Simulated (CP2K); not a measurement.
**PM6 run of CH3ClFISi (SMILES C[Si](F)(Cl)I)**

What is the energy difference between two shapes of CH3ClFISi at PM6? 

The calculation is run with CP2K 2026.2.

3 further runs of the same task are left out: 2 that didn't finish, 1 set aside as unsound or not needed.

## 1. Starting point

CH3ClFISi has 8 atoms, charge 0, and is taken as a singlet. SMILES: `C[Si](F)(Cl)I`. The shape is that of a GFN2-xTB optimisation.

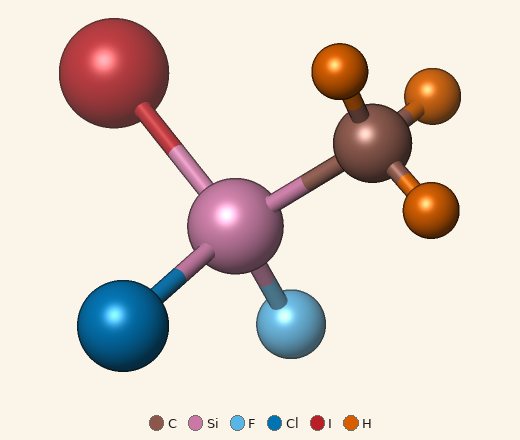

The structure, seen from a chosen angle (carbon brown, silicon pink, fluorine blue, chlorine blue, iodine red, hydrogen orange).

## 2. Energy and forces at PM6

calc.inp reads:

```
&GLOBAL
  PROJECT_NAME calc
  RUN_TYPE ENERGY_FORCE
  PRINT_LEVEL MEDIUM
&END GLOBAL

&FORCE_EVAL
  METHOD QS
  &DFT
    # Quickstep
    &QS
      METHOD PM6
      EPS_DEFAULT 1.0E-10
      &SE
        &COULOMB
          CUTOFF [angstrom] 50
          RC_RANGE [angstrom] 0
        &END COULOMB
        &EXCHANGE
          CUTOFF [angstrom] 50
          RC_RANGE [angstrom] 0
        &END EXCHANGE
      &END SE
    &END QS
    # isolated system
    &POISSON
      PERIODIC NONE
      POISSON_SOLVER ANALYTIC
    &END POISSON
    &SCF
      SCF_GUESS ATOMIC
      EPS_SCF 1.0E-07
      MAX_SCF 100
      ADDED_MOS 2
      &DIAGONALIZATION
        ALGORITHM STANDARD
      &END DIAGONALIZATION
      &MIXING
        METHOD DIRECT_P_MIXING
        ALPHA 0.4
      &END MIXING
    &END SCF
    # extra output
    &PRINT
      &MOMENTS
        PERIODIC F
        REFERENCE COM
        MAX_MOMENT 1
      &END MOMENTS
      &MO ON
        ENERGIES T
        OCCUPATION_NUMBERS T
        NDIGITS 6
        &EACH
          QS_SCF 0
        &END EACH
        ADD_LAST NUMERIC
      &END MO
      &HIRSHFELD OFF
      &END HIRSHFELD
    &END PRINT
  &END DFT
  &SUBSYS
    &CELL
      ABC 19.7 19.9 20.1
      PERIODIC NONE
    &END CELL
    &COORD
      C     -0.790490    -0.332150     0.643060
      Si     0.618600     0.122660    -0.522520
      F      1.966720    -0.566360     0.011410
      Cl     0.376440    -0.470140    -2.416280
      I      1.072090     2.527470    -0.377150
      H     -0.967900    -1.404380     0.640750
      H     -0.559140    -0.035780     1.662640
      H     -1.716330     0.158690     0.358090
    &END COORD
    &TOPOLOGY
      &CENTER_COORDINATES
      &END CENTER_COORDINATES
    &END TOPOLOGY
  &END SUBSYS
  &PRINT
    &FORCES ON
    &END FORCES
  &END PRINT
&END FORCE_EVAL
```

On the command line:

```bash
$ OMP_NUM_THREADS=1 cp2k.psmp -i calc.inp > calc.out 2>&1
```

What it wrote:

```text
CP2K| version string:                                       CP2K version 2026.2
[...]
 GLOBAL| Method name                                                        CP2K
[...]
 GLOBAL| Run type                                                   ENERGY_FORCE
[...]
                             - Atoms:                                          8
[...]
                             - Spherical basis functions:                     38
[...]
 Number of electrons:                                                         32
[...]
     1 P_Mix/Diag. 0.40E+00    0.0     0.78575723       -40.0535432295 -4.01E+01
[...]
    18 DIIS/Diag.  0.49E-07    0.0     0.00000006       -44.6523026363 -1.07E-13
  *** SCF run converged in    18 steps ***
  Core-core repulsion energy [eV]:                           1913.28304089200833
  Core Hamiltonian energy [eV]:                             -2000.91402371237314
  Two-electron integral energy [eV]:                        -2254.83992858775719
  Electronic energy [eV]:                                   -3128.33398800625173
  Total energy [eV]:                                        -1215.05094711424340
  Atomic reference energy [eV]:                              1208.63800661935124
  Heat of formation [kcal/mol]:                              -147.88593274255879
[...]
 SE_DIPOLE| Moment [Debye]          2.15166678       0.90250097      -0.43770621
 SE_DIPOLE| Derivative [a.u.]       0.00000000       0.00000000       0.00000000
 ENERGY| Total FORCE_EVAL ( QS ) energy [hartree]            -44.652302636254610
 FORCES| Atomic forces [hartree/bohr]
 FORCES|   Atom     x               y               z               |f|
 FORCES|      1  2.19756451E-02  3.30478307E-03 -2.09955033E-02   3.05722378E-02
 FORCES|      2 -2.12767936E-03  7.62369678E-03  1.91817095E-02   2.07505603E-02
 FORCES|      3 -1.18243706E-02  1.44020328E-03 -5.41218097E-03   1.30836398E-02
 FORCES|      4 -9.55822054E-04 -4.51377010E-03  1.43315013E-03   4.83131820E-03
 FORCES|      5 -1.68469703E-03 -6.16713098E-03  4.15699847E-04   6.40659933E-03
 FORCES|      6 -1.34727794E-03 -8.14762065E-03  3.78768578E-04   8.26694295E-03
 FORCES|      7  2.62808808E-03  2.28525947E-03  8.05003269E-03   8.77110507E-03
 FORCES|      8 -6.66388613E-03  4.17457912E-03 -3.05167654E-03   8.43488108E-03
 FORCES| Sum    -2.77555756E-16  2.08166817E-16  2.42861287E-16
 FORCES| Total atomic force                                       4.23499972E-16
[...]
```

Wall time 0.3 s (1 thread of Arm Neoverse V1, shared host).

## 3. The distorted shape, same level

job.inp reads:

```
&FORCE_EVAL
    METHOD Quickstep
    &DFT
        &QS
            METHOD PM6
            EPS_DEFAULT 1.0E-10
            &SE
                &COULOMB
                    CUTOFF [angstrom] 50
                    RC_RANGE [angstrom] 0
                &END COULOMB
                &EXCHANGE
                    CUTOFF [angstrom] 50
                    RC_RANGE [angstrom] 0
                &END EXCHANGE
            &END SE
        &END QS
        &POISSON
            PERIODIC NONE
            POISSON_SOLVER ANALYTIC
        &END POISSON
        &SCF
            SCF_GUESS ATOMIC
            EPS_SCF 1.0E-07
            MAX_SCF 100
            ADDED_MOS 2
            &DIAGONALIZATION
                ALGORITHM STANDARD
            &END DIAGONALIZATION
            &MIXING
                METHOD DIRECT_P_MIXING
                ALPHA 0.4
            &END MIXING
        &END SCF
        &PRINT
            &MOMENTS
                PERIODIC F
                REFERENCE COM
                MAX_MOMENT 1
            &END MOMENTS
            &MO ON
                ENERGIES T
                OCCUPATION_NUMBERS T
                NDIGITS 6
                &EACH
                    QS_SCF 0
                &END EACH
                ADD_LAST NUMERIC
            &END MO
            &HIRSHFELD OFF
            &END HIRSHFELD
        &END PRINT
    &END DFT
    &SUBSYS
        &CELL
            ABC 19.7 20 20.1
            PERIODIC NONE
        &END CELL
        &COORD
            C     -0.824342    -0.358773     0.770962
            Si     0.613719     0.112204    -0.588287
            F      2.063884    -0.524155     0.123335
            Cl     0.386535    -0.418253    -2.453547
            I      0.898915     2.583201    -0.410172
            H     -0.927805    -1.405553     0.502357
            H     -0.603657     0.088929     1.689309
            H     -1.617842     0.172451     0.316125
        &END COORD
        &TOPOLOGY
            &CENTER_COORDINATES
            &END CENTER_COORDINATES
        &END TOPOLOGY
    &END SUBSYS
    &PRINT
        &FORCES ON
        &END FORCES
    &END PRINT
&END FORCE_EVAL

&GLOBAL
    PROJECT_NAME job
    RUN_TYPE ENERGY_FORCE
    PRINT_LEVEL MEDIUM
&END GLOBAL
```

On the command line:

```bash
$ OMP_NUM_THREADS=1 cp2k.psmp job.inp > job.out
```

What it wrote:

```text
CP2K| version string:                                       CP2K version 2026.2
[...]
 GLOBAL| Method name                                                        CP2K
[...]
 GLOBAL| Run type                                                   ENERGY_FORCE
[...]
                             - Atoms:                                          8
[...]
                             - Spherical basis functions:                     38
[...]
 Number of electrons:                                                         32
[...]
     1 P_Mix/Diag. 0.40E+00    0.0     0.75715563       -40.1296228926 -4.01E+01
[...]
    19 DIIS/Diag.  0.50E-07    0.0     0.00000009       -44.6125660022 -8.53E-14
  *** SCF run converged in    19 steps ***
  Core-core repulsion energy [eV]:                           1879.69501800584021
  Core Hamiltonian energy [eV]:                             -2000.88327985974070
  Two-electron integral energy [eV]:                        -2185.56279291530109
  Electronic energy [eV]:                                   -3093.66467631739124
  Total energy [eV]:                                        -1213.96965831155126
  Atomic reference energy [eV]:                              1208.63800661935124
  Heat of formation [kcal/mol]:                              -122.95081861237246
[...]
 SE_DIPOLE| Moment [Debye]          2.28460394       0.91155919       1.38781311
 SE_DIPOLE| Derivative [a.u.]       0.00000000       0.00000000       0.00000000
 ENERGY| Total FORCE_EVAL ( QS ) energy [hartree]            -44.612566002190221
 FORCES| Atomic forces [hartree/bohr]
 FORCES|   Atom     x               y               z               |f|
 FORCES|      1  5.24419898E-02  1.10254111E-02 -8.49114537E-02   1.00407554E-01
 FORCES|      2  3.06819265E-02 -5.16688989E-04  8.92417708E-02   9.43702349E-02
 FORCES|      3 -5.51609486E-02  1.98778088E-02 -3.33601092E-02   6.74592797E-02
 FORCES|      4 -2.19127226E-03 -1.24180562E-02 -1.32095595E-02   1.82620441E-02
 FORCES|      5 -5.16296864E-04 -1.12170521E-02 -9.98795827E-04   1.12732610E-02
 FORCES|      6 -3.71717261E-03 -8.71307682E-03  2.14390650E-02   2.34386132E-02
 FORCES|      7  4.88449553E-03 -7.31710044E-03  2.41035806E-02   2.56589332E-02
 FORCES|      8 -2.64227214E-02  9.27875455E-03 -2.30449825E-03   2.80992207E-02
 FORCES| Sum     6.80011603E-16  1.94289029E-16 -1.00613962E-15
 FORCES| Total atomic force                                       1.22982964E-15
[...]
```

Wall time 0.28 s (1 thread of Arm Neoverse V1, shared host).

## 4. Results

At PM6:

```
                                                  quantity            value
                                 first shape: total energy     -44.65230 Eh
                                first shape: dipole moment           2.37 D
                                  first shape: HOMO energy         -9.89 eV
                                  first shape: LUMO energy         -1.08 eV
                                first shape: HOMO–LUMO gap          8.81 eV
    first shape: heat of formation at this unrelaxed shape  -147.9 kcal/mol
                     first shape: largest force on an atom       1.572 eV/Å
                             distorted shape: total energy     -44.61257 Eh
                            distorted shape: dipole moment           2.82 D
                              distorted shape: HOMO energy         -9.82 eV
                              distorted shape: LUMO energy         -1.65 eV
                            distorted shape: HOMO–LUMO gap          8.17 eV
distorted shape: heat of formation at this unrelaxed shape  -123.0 kcal/mol
                 distorted shape: largest force on an atom       5.163 eV/Å
                    energy change with the atoms displaced         1.081 eV
```

What this shows: With the atoms displaced the energy rises by 1.08 eV (25 kcal/mol). The first shape isn't relaxed at this level, so the change isn't measured from a minimum. The largest force (first shape) is 1.57 eV/Å: the shape isn't a stationary point for this species at this level.
